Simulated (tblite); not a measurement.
## Run report: C5H3F3, geometry relaxation (part 1 of 2)

The run: geometry relaxation of C5H3F3. Method and program: GFN2-xTB geometry optimisation, gas phase (tblite 0.8.0).

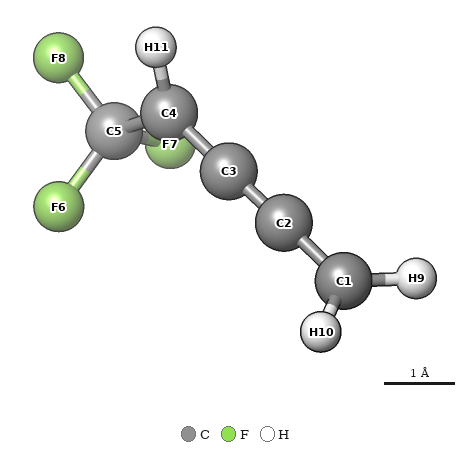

The input geometry (ball-and-stick view, seen at a tilt; atoms are numbered from 1 in the order of the input). Bond lengths as drawn: C–C 1.18 to 1.48 Å, C–F 1.35 to 1.37 Å and C–H 1.08 Å.

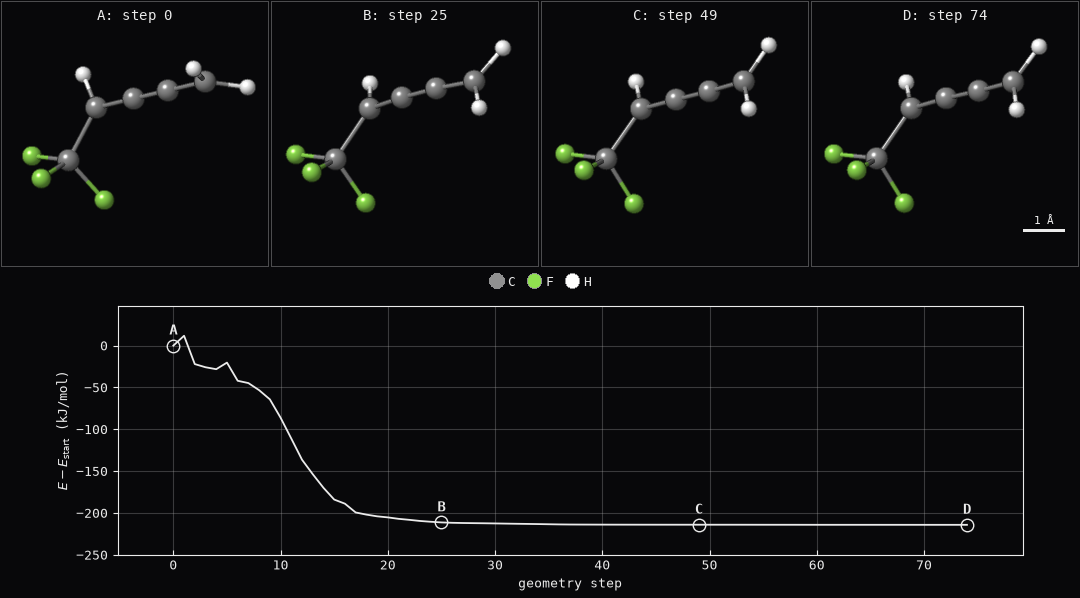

Frames of the relaxation (ball-and-stick view, seen at a tilt) above the curves, on which the letters mark them (steps are counted from 0).

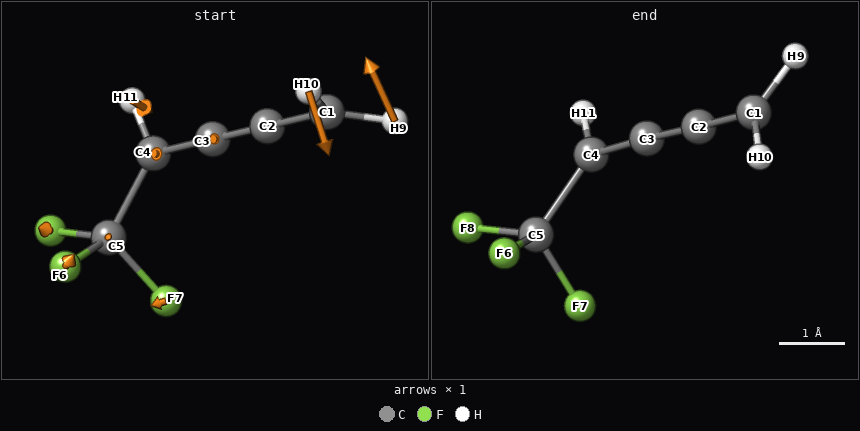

Before (left) and after (right) the relaxation, at one scale (ball-and-stick view, seen at a tilt). The orange arrows give the displacements, at true length. The energy falls by 214.1 kJ/mol in 74 geometry steps. Largest force component: 5.1 eV/Å at the start, 0.006 eV/Å at the end. H9 moves most after the best rigid fit: 1.14 Å. By element the largest moves are H 1.14 Å, F 0.31 Å, C 0.23 Å. Among the contacts that change: C2–C3 1.184 → 1.258 Å, C5–F7 1.365 → 1.350 Å, C4–C5 1.484 → 1.498 Å, C1–C2 1.313 → 1.306 Å. Among the angles that change: C3–C4–H11 119.3° → 123.3°, C3–C4–C5 125.1° → 121.2°, H9–C1–H10 119.5° → 117.4°. (Atoms are counted from 1 in the order of the input.)

The input and output of the run follow.

## The input
```
{"job": {"kind": "relax", "xc": "GFN2-xTB", "basis": "xTB"}, "charge": 0, "multiplicity": 1}
C      2.740400     0.217200     0.611600
C      1.447400     0.327500     0.413800
C      0.277900     0.412400     0.251300
C     -1.014700     0.524000     0.049100
C     -1.892600    -0.551400    -0.475200
F     -1.893000    -1.662100     0.290600
F     -1.529200    -0.926300    -1.736600
F     -3.173700    -0.124600    -0.554200
H      3.434600     0.482100    -0.172100
H      3.119700    -0.141300     1.561000
H     -1.511300     1.445200     0.304700
```

The first line tells a small driver script what to run in tblite; the rest is the geometry in Å.

Run as:
```bash
OMP_NUM_THREADS=1 python <driver script> task.json out
```

## The program's output
```
step      E/eV     max force
  0    -714.28091    5.142
  1    -714.15891    7.332
  2    -714.50966    1.125
  3    -714.54887    0.779
  4    -714.57292    0.594
  5    -714.49146    2.359
  6    -714.71633    1.276
  7    -714.74481    1.322
  8    -714.83288    1.716
  9    -714.94618    1.971
 10    -715.17339    1.902
 11    -715.43203    1.460
 12    -715.69399    1.452
 13    -715.87288    1.221
 14    -716.04152    1.374
 15    -716.18691    1.215
 16    -716.23804    1.795
 17    -716.34659    0.702
 18    -716.37329    0.504
 19    -716.39447    0.386
 20    -716.40762    0.350
 21    -716.42560    0.314
 22    -716.43794    0.256
 23    -716.45192    0.257
 24    -716.46180    0.245
 25    -716.46994    0.229
 26    -716.47466    0.182
 27    -716.47728    0.129
 28    -716.47898    0.114
 29    -716.48060    0.110
 30    -716.48258    0.107
 31    -716.48479    0.120
 32    -716.48678    0.130
 33    -716.48856    0.122
 34    -716.49046    0.115
 35    -716.49263    0.118
 36    -716.49471    0.104
 37    -716.49598    0.074
 38    -716.49659    0.064
 39    -716.49698    0.055
 40    -716.49734    0.039
 41    -716.49762    0.040
 42    -716.49781    0.039
 43    -716.49795    0.033
 44    -716.49809    0.025
 45    -716.49821    0.025
 46    -716.49829    0.018
 47    -716.49832    0.017
 48    -716.49836    0.016
 49    -716.49840    0.014
 50    -716.49843    0.014
 51    -716.49846    0.018
 52    -716.49851    0.020
 53    -716.49860    0.024
 54    -716.49874    0.028
 55    -716.49889    0.032
 56    -716.49899    0.030
 57    -716.49907    0.025
 58    -716.49917    0.029
 59    -716.49930    0.029
 60    -716.49942    0.020
 61    -716.49947    0.013
 62    -716.49949    0.013
 63    -716.49951    0.012
 64    -716.49953    0.012
 65    -716.49956    0.013
 66    -716.49958    0.016
 67    -716.49961    0.016
 68    -716.49965    0.014
 69    -716.49969    0.014
 70    -716.49973    0.016
 71    -716.49976    0.016
 72    -716.49979    0.014
 73    -716.49981    0.010
 74    -716.49982    0.007
```

## Trajectory as extended XYZ (Å, eV, eV/Å), 43 of the 75 frames kept, from step=0 to step=74
```
11
Properties=species:S:1:pos:R:3:forces:R:3 step=0 energy=-714.28091
C     2.7404    0.2172    0.6116    1.8100  -0.1540   0.3490
C     1.4474    0.3275    0.4138    5.0770  -0.4070   0.7040
C     0.2779    0.4124    0.2513   -4.7240   0.1500  -0.7210
C    -1.0147    0.5240    0.0491   -2.2000   0.4140  -0.1560
C    -1.8926   -0.5514   -0.4752   -0.1100   0.2810  -0.1570
F    -1.8930   -1.6621    0.2906   -0.0440   0.0090  -0.3170
F    -1.5292   -0.9263   -1.7366   -0.2380  -0.1260   0.5010
F    -3.1737   -0.1246   -0.5542    0.3780  -0.3040  -0.0290
H     3.4346    0.4821   -0.1721    0.1170   0.0480   0.1780
H     3.1197   -0.1413    1.5610    0.1110  -0.0440  -0.2250
H    -1.5113    1.4452    0.3047   -0.1770   0.1340  -0.1260
11
Properties=species:S:1:pos:R:3:forces:R:3 step=2 energy=-714.50966
C     2.7930    0.2128    0.6209   -0.4610   0.0640  -0.1010
C     1.4868    0.3238    0.4188   -1.1140   0.0300  -0.1520
C     0.2431    0.4102    0.2453    1.0970  -0.1850   0.1120
C    -1.0707    0.5342    0.0446    0.6360   0.0030   0.1610
C    -1.8985   -0.5479   -0.4793   -0.3650  -0.0430   0.0100
F    -1.8938   -1.6618    0.2832   -0.0170  -0.1170  -0.1680
F    -1.5344   -0.9293   -1.7254   -0.0770  -0.1670   0.1200
F    -3.1675   -0.1318   -0.5554   -0.3430  -0.2310  -0.1430
H     3.4413    0.4843   -0.1695    0.7250   0.2750  -0.2410
H     3.1255   -0.1441    1.5588    0.5600  -0.3950   0.4560
H    -1.5193    1.4523    0.3019   -0.6410   0.7670  -0.0550
11
Properties=species:S:1:pos:R:3:forces:R:3 step=4 energy=-714.57292
C     2.7867    0.2139    0.6195    0.1830  -0.0150   0.0290
C     1.4779    0.3229    0.4178    0.4870  -0.0740   0.0750
C     0.2528    0.4059    0.2455   -0.4080  -0.0440  -0.0440
C    -1.0607    0.5392    0.0495   -0.1580   0.2710   0.0590
C    -1.9071   -0.5480   -0.4766   -0.0960   0.0010   0.3450
F    -1.8950   -1.6659    0.2779   -0.0770  -0.1600  -0.0920
F    -1.5372   -0.9341   -1.7211   -0.0600  -0.0190   0.1670
F    -3.1775   -0.1391   -0.5598   -0.2150  -0.1760  -0.0930
H     3.4602    0.4934   -0.1719    0.2540   0.4330   0.3150
H     3.1407   -0.1562    1.5665    0.2510  -0.4730  -0.2500
H    -1.5354    1.4707    0.2966   -0.1610   0.2560  -0.5110
11
Properties=species:S:1:pos:R:3:forces:R:3 step=5 energy=-714.49146
C     2.8572    0.2114    0.6299   -0.2800  -0.1740   0.0280
C     1.5253    0.3043    0.4256   -2.1780   0.2210  -0.4230
C     0.2229    0.3704    0.2335    2.1980   0.6530   0.5560
C    -1.1068    0.6367    0.0859    0.3760  -1.2700  -0.3180
C    -1.9693   -0.5416   -0.4246    0.2660   0.0290  -0.0350
F    -1.9126   -1.7097    0.2257   -0.1920   0.1570   0.9740
F    -1.5682   -0.9724   -1.6671    0.2040   0.9260   0.0350
F    -3.2617   -0.2116   -0.5994    0.3320   0.0550   0.4000
H     3.6066    0.5927   -0.1402   -1.1650   0.3260   1.6450
H     3.2667   -0.2780    1.5727   -0.5290  -0.1730  -1.8600
H    -1.6546    1.6005    0.2020    0.9680  -0.7490  -1.0020
11
Properties=species:S:1:pos:R:3:forces:R:3 step=7 energy=-714.74481
C     2.8192    0.2115    0.6250   -0.1120  -0.0440  -0.0330
C     1.5019    0.3137    0.4207   -1.1890   0.0980  -0.1880
C     0.2390    0.3934    0.2401    1.2270   0.1600   0.3120
C    -1.0817    0.5833    0.0689    0.0390  -0.4500  -0.2220
C    -1.9366   -0.5429   -0.4543    0.0270  -0.1770   0.6710
F    -1.9052   -1.6856    0.2573   -0.1240  -0.0260   0.2950
F    -1.5526   -0.9492   -1.6941    0.1040   0.4590   0.1690
F    -3.2198   -0.1771   -0.5774    0.0660  -0.0210   0.1140
H     3.5288    0.5423   -0.1449   -0.3390   0.8250   0.9760
H     3.2039   -0.2160    1.5581   -0.1040  -0.8070  -0.9940
H    -1.5913    1.5293    0.2446    0.4050  -0.0170  -1.0990
11
Properties=species:S:1:pos:R:3:forces:R:3 step=9 energy=-714.94618
C     2.8310    0.2051    0.6285    0.0850  -0.0570  -0.0080
C     1.5189    0.3046    0.4190   -1.9440   0.2370  -0.2260
C     0.2353    0.4041    0.2355    1.5020   0.2330   0.3900
C    -1.0936    0.6099    0.0963    0.0900  -0.7200  -0.5480
C    -1.9660   -0.5365   -0.4299    0.1010  -0.2940   0.5070
F    -1.9234   -1.6898    0.2583   -0.0470   0.0610   0.5880
F    -1.5689   -0.9448   -1.6629    0.2330   0.5940  -0.0540
F    -3.2688   -0.2301   -0.5854    0.4180   0.2660   0.3310
H     3.5929    0.6139   -0.0542   -0.7080   0.7640   0.7550
H     3.2846   -0.3019    1.4926   -0.5240  -0.7020  -0.9080
H    -1.6366    1.5683    0.1461    0.7940  -0.3820  -0.8270
11
Properties=species:S:1:pos:R:3:forces:R:3 step=11 energy=-715.43203
C     2.8114    0.1900    0.6289    0.5600   0.0590   0.0480
C     1.5113    0.3026    0.4135   -1.2690   0.2250   0.1010
C     0.2398    0.4685    0.2336    0.7660  -0.2970   0.2680
C    -1.0926    0.5979    0.1140    0.0430  -0.1210  -0.9770
C    -1.9928   -0.5385   -0.3937    0.1900  -0.2810   0.4790
F    -1.9551   -1.6598    0.3270    0.2570  -0.3050   0.3590
F    -1.5803   -0.8893   -1.6315    0.1870   0.0670  -0.0890
F    -3.3149   -0.3000   -0.5561    0.5690   0.6960   0.3610
H     3.6283    0.7622    0.1805   -0.9200   0.9380   0.0650
H     3.3814   -0.4716    1.2902   -1.1260  -0.8180  -0.4410
H    -1.6310    1.5407   -0.0626    0.7420  -0.1630  -0.1750
11
Properties=species:S:1:pos:R:3:forces:R:3 step=12 energy=-715.69399
C     2.7952    0.1836    0.6278    0.4090   0.1840   0.0330
C     1.4939    0.3087    0.4160   -0.0670   0.0150   0.3360
C     0.2424    0.5076    0.2357    0.2160  -0.6520   0.1480
C    -1.0824    0.5749    0.0954    0.1760   0.1920  -0.7320
C    -1.9911   -0.5463   -0.3755    0.2300  -0.2290   0.4340
F    -1.9628   -1.6378    0.3870    0.4150  -0.4970  -0.0070
F    -1.5781   -0.8507   -1.6266    0.0040  -0.4490   0.0060
F    -3.3131   -0.3111   -0.5205    0.4720   0.7630   0.2440
H     3.5997    0.8531    0.3170   -0.8960   0.8360  -0.0310
H     3.3888   -0.5690    1.1572   -1.2180  -0.6880  -0.3910
H    -1.5871    1.4897   -0.1695    0.2600   0.5260  -0.0400
11
Properties=species:S:1:pos:R:3:forces:R:3 step=14 energy=-716.04152
C     2.7828    0.1871    0.6274   -0.4670   0.1420   0.0110
C     1.4813    0.3169    0.4401    0.7000  -0.1950   0.3430
C     0.2496    0.5243    0.2443    0.0950  -0.8090   0.0800
C    -1.0497    0.5448    0.0356    0.2650   0.3310   0.0710
C    -1.9638   -0.5683   -0.3497    0.2290  -0.0180   0.1250
F    -1.9430   -1.6253    0.4675    0.4200  -0.3830  -0.5560
F    -1.5751   -0.8322   -1.6309   -0.3230  -1.0590   0.2120
F    -3.2697   -0.2704   -0.4530    0.2440   0.4590   0.1090
H     3.4881    0.9852    0.4854   -0.1790   0.5080  -0.0050
H     3.3097   -0.6966    0.9633   -0.5860  -0.2820  -0.2410
H    -1.5048    1.4372   -0.2859   -0.3980   1.3060  -0.1500
11
Properties=species:S:1:pos:R:3:forces:R:3 step=16 energy=-716.23804
C     2.7850    0.2068    0.6337   -1.4440  -0.1690  -0.0500
C     1.4972    0.3130    0.4879   -0.7420   0.1440  -0.1280
C     0.2678    0.4388    0.2598   -0.4630   0.0310  -0.0680
C    -1.0107    0.5641   -0.0275    0.4390  -0.0770   0.3210
C    -1.9124   -0.5850   -0.3424    0.0310   0.4350  -0.4410
F    -1.8751   -1.6615    0.4572    0.1300   0.3380  -0.5450
F    -1.5940   -0.9337   -1.6328   -0.3440  -0.6420   0.5300
F    -3.1891   -0.1643   -0.3996    0.0190  -0.3040   0.1190
H     3.3597    1.0536    0.5047    1.3040   1.2340   0.0190
H     3.1448   -0.7334    0.8850    1.0090  -1.2220   0.2290
H    -1.4678    1.5042   -0.2821    0.0600   0.2310   0.0140
11
Properties=species:S:1:pos:R:3:forces:R:3 step=18 energy=-716.37329
C     2.7775    0.2020    0.6357    0.1350  -0.0020   0.0640
C     1.4886    0.3127    0.4813   -0.2570   0.0770  -0.0200
C     0.2586    0.4445    0.2568   -0.4950   0.0670  -0.0680
C    -1.0235    0.5811   -0.0116    0.1390  -0.0190  -0.0280
C    -1.9251   -0.5694   -0.3451    0.0330   0.1460  -0.1770
F    -1.8814   -1.6550    0.4389    0.2070   0.2130  -0.1840
F    -1.6070   -0.9470   -1.6103   -0.1410  -0.4720   0.0610
F    -3.2126   -0.1956   -0.4059   -0.0100   0.0130   0.1340
H     3.4131    1.0725    0.5249    0.0110  -0.2490   0.1840
H     3.2023   -0.7610    0.8819    0.1640   0.1700  -0.1420
H    -1.4851    1.5180   -0.3029    0.2140   0.0560   0.1760
11
Properties=species:S:1:pos:R:3:forces:R:3 step=19 energy=-716.39447
C     2.7733    0.2035    0.6377    0.0150  -0.0110   0.0320
C     1.4797    0.3144    0.4822    0.1480   0.0510   0.0280
C     0.2492    0.4356    0.2568   -0.0900   0.1090   0.0120
C    -1.0243    0.5884   -0.0130   -0.2290  -0.0040  -0.2060
C    -1.9219   -0.5603   -0.3523   -0.0910  -0.0590  -0.1160
F    -1.8703   -1.6522    0.4192    0.1850   0.1490   0.1460
F    -1.6165   -0.9777   -1.6015   -0.0470  -0.2160  -0.1940
F    -3.2110   -0.1929   -0.4030   -0.0470   0.0610   0.0990
H     3.4218    1.0682    0.5196   -0.1330  -0.2950   0.2100
H     3.2082   -0.7580    0.8878    0.0560   0.2380  -0.1810
H    -1.4829    1.5336   -0.2895    0.2320  -0.0220   0.1700
11
Properties=species:S:1:pos:R:3:forces:R:3 step=21 energy=-716.42560
C     2.7570    0.2045    0.6411    0.1730  -0.0520   0.0410
C     1.4679    0.3222    0.4885    0.0900  -0.0100   0.0420
C     0.2397    0.4342    0.2608   -0.0270   0.0300  -0.0040
C    -1.0251    0.5836   -0.0382    0.1000   0.0320  -0.1070
C    -1.9153   -0.5591   -0.3656   -0.1350  -0.1690  -0.1270
F    -1.8405   -1.6360    0.4212    0.0930   0.0380   0.2970
F    -1.6305   -1.0232   -1.6053   -0.1440   0.0040  -0.1750
F    -3.1986   -0.1747   -0.3803   -0.1320  -0.0820  -0.0550
H     3.3997    1.0700    0.5536    0.0030  -0.1470   0.1760
H     3.1981   -0.7609    0.8498    0.0630   0.1550  -0.1230
H    -1.4471    1.5420   -0.2817   -0.0830   0.2010   0.0340
11
Properties=species:S:1:pos:R:3:forces:R:3 step=23 energy=-716.45192
C     2.7514    0.2008    0.6472    0.0550   0.0160   0.0120
C     1.4614    0.3285    0.4953    0.0760  -0.1050   0.0460
C     0.2320    0.4425    0.2643    0.1140  -0.1100  -0.0450
C    -1.0259    0.5833   -0.0698    0.1720   0.1450  -0.1250
C    -1.9224   -0.5667   -0.3815    0.0840   0.0410   0.0260
F    -1.8098   -1.6128    0.4473   -0.0190   0.0530   0.1010
F    -1.6576   -1.0617   -1.6154   -0.2430   0.0710   0.0410
F    -3.2053   -0.1763   -0.3629   -0.0350  -0.2140  -0.1380
H     3.3896    1.0704    0.6212    0.0500  -0.0620   0.1090
H     3.2117   -0.7665    0.7888   -0.0240   0.1030  -0.0500
H    -1.4195    1.5611   -0.2905   -0.2310   0.0600   0.0210
11
Properties=species:S:1:pos:R:3:forces:R:3 step=25 energy=-716.46994
C     2.7557    0.1982    0.6525   -0.0260   0.0460   0.0030
C     1.4638    0.3253    0.5002    0.0130  -0.0910  -0.0070
C     0.2332    0.4450    0.2621    0.0690  -0.0740  -0.1150
C    -1.0211    0.5945   -0.0955    0.0600   0.0370  -0.0820
C    -1.9283   -0.5682   -0.3875    0.1380   0.1670   0.0730
F    -1.7944   -1.5931    0.4710   -0.0140   0.1220  -0.0720
F    -1.6911   -1.0790   -1.6186   -0.1180   0.0270   0.1180
F    -3.2200   -0.1996   -0.3642    0.1050  -0.1050  -0.0370
H     3.3974    1.0654    0.6759   -0.0070  -0.0110   0.0550
H     3.2329   -0.7653    0.7474   -0.0840   0.0290   0.0020
H    -1.4227    1.5794   -0.2994   -0.1350  -0.1470   0.0620
11
Properties=species:S:1:pos:R:3:forces:R:3 step=26 energy=-716.47466
C     2.7571    0.1987    0.6539   -0.0150   0.0210   0.0090
C     1.4652    0.3217    0.5016    0.0020  -0.0540  -0.0330
C     0.2358    0.4429    0.2586    0.0110  -0.0200  -0.1270
C    -1.0168    0.5987   -0.1038   -0.0040  -0.0190  -0.0380
C    -1.9263   -0.5652   -0.3866    0.0670   0.1120   0.0180
F    -1.7914   -1.5862    0.4760    0.0270   0.1110  -0.0580
F    -1.7026   -1.0812   -1.6167   -0.0210  -0.0050   0.0710
F    -3.2210   -0.2082   -0.3662    0.0890  -0.0030   0.0300
H     3.3990    1.0648    0.6903   -0.0160   0.0060   0.0440
H     3.2348   -0.7646    0.7375   -0.0630  -0.0010   0.0180
H    -1.4285    1.5813   -0.3006   -0.0780  -0.1500   0.0680
11
Properties=species:S:1:pos:R:3:forces:R:3 step=28 energy=-716.47898
C     2.7554    0.2001    0.6556    0.0210  -0.0160   0.0150
C     1.4647    0.3171    0.5021    0.0170  -0.0080  -0.0620
C     0.2386    0.4390    0.2502   -0.0190   0.0300  -0.1050
C    -1.0110    0.5995   -0.1153   -0.0340  -0.0220   0.0130
C    -1.9200   -0.5596   -0.3869   -0.0410  -0.0370  -0.0490
F    -1.7835   -1.5751    0.4790    0.0680   0.0300   0.0270
F    -1.7130   -1.0873   -1.6133    0.0600  -0.0220  -0.0240
F    -3.2146   -0.2097   -0.3630   -0.0100   0.0940   0.0640
H     3.3940    1.0669    0.7063    0.0010   0.0140   0.0410
H     3.2278   -0.7653    0.7265    0.0040  -0.0290   0.0380
H    -1.4329    1.5771   -0.2974   -0.0670  -0.0340   0.0420
11
Properties=species:S:1:pos:R:3:forces:R:3 step=30 energy=-716.48258
C     2.7536    0.2001    0.6587   -0.0030  -0.0250   0.0060
C     1.4637    0.3132    0.4968    0.0240   0.0220  -0.0930
C     0.2404    0.4380    0.2344    0.0320   0.0380  -0.0550
C    -1.0091    0.5981   -0.1271   -0.0080   0.0260   0.0160
C    -1.9171   -0.5573   -0.3920   -0.0340  -0.0770  -0.0110
F    -1.7685   -1.5613    0.4838    0.0260  -0.0680   0.0590
F    -1.7194   -1.0985   -1.6126    0.0300  -0.0120  -0.0510
F    -3.2093   -0.2028   -0.3541   -0.0490   0.0580   0.0240
H     3.3887    1.0678    0.7257    0.0090   0.0110   0.0440
H     3.2223   -0.7667    0.7188    0.0480  -0.0470   0.0500
H    -1.4399    1.5721   -0.2886   -0.0760   0.0740   0.0110
11
Properties=species:S:1:pos:R:3:forces:R:3 step=32 energy=-716.48678
C     2.7552    0.1978    0.6627   -0.0390  -0.0260  -0.0120
C     1.4666    0.3085    0.4798    0.0160   0.0480  -0.1200
C     0.2450    0.4419    0.2079    0.0430   0.0560  -0.0110
C    -1.0108    0.5999   -0.1354    0.0160   0.0490  -0.0120
C    -1.9185   -0.5577   -0.3965    0.0460  -0.0110   0.0670
F    -1.7540   -1.5502    0.4910   -0.0580  -0.1080   0.0050
F    -1.7231   -1.1059   -1.6138   -0.0360  -0.0060   0.0010
F    -3.2100   -0.1964   -0.3465    0.0210  -0.0430  -0.0160
H     3.3910    1.0650    0.7467   -0.0350  -0.0100   0.0440
H     3.2264   -0.7688    0.7236    0.0260  -0.0300   0.0430
H    -1.4624    1.5686   -0.2757    0.0010   0.0810   0.0100
```

Time and hardware: the GFN2-xTB geometry optimisation behind this (11 atoms in its input) took 0.35 s (wall time) on one thread of Arm Neoverse V1, with a peak memory of 0.18 GiB. The host was shared with other jobs.
